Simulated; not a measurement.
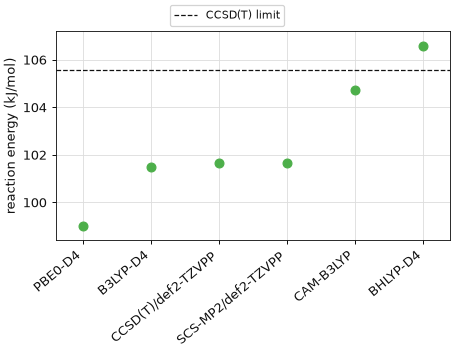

Electronic reaction energy of GeSiH₄Cl₂ (Cl[SiH](Cl)[GeH3]) + BSiH₄O₂F (O[SiH2]OBF) → BGeH₄OF (FB[O][GeH3]) + Si₂H₄OCl₂ (O[SiH2][SiH](Cl)Cl) (SMILES in brackets) at several levels (functionals in def2-TZVPP unless a basis is named), isolated molecules at PBE0-D4 triple-zeta geometries, minima by their frequencies, no zero-point or thermal terms. The line is frozen-core CCSD(T) at the basis limit (MP2 extrapolated from triple and quadruple zeta, plus CCSD(T) less MP2 in a smaller set). No dispersion term is added to CAM-B3LYP. The distance of CCSD(T)/def2-TZVPP and SCS-MP2/def2-TZVPP to the limit includes basis error.

Question: Which level comes closest to the line (CCSD(T) limit), and which misses most?

Answer: Closest CAM-B3LYP (104.7 kJ/mol), against 105.6 kJ/mol; farthest PBE0-D4 (99.0 kJ/mol).

Question: What range do the values span, the line included?

Answer: From 99.0 kJ/mol (PBE0-D4) to 106.6 kJ/mol (BHLYP-D4).

Note: no scalar relativity up to krypton; outer-core shells are correlated without core-valence functions, which makes the correlated values less sure; one conformer of each flexible molecule.
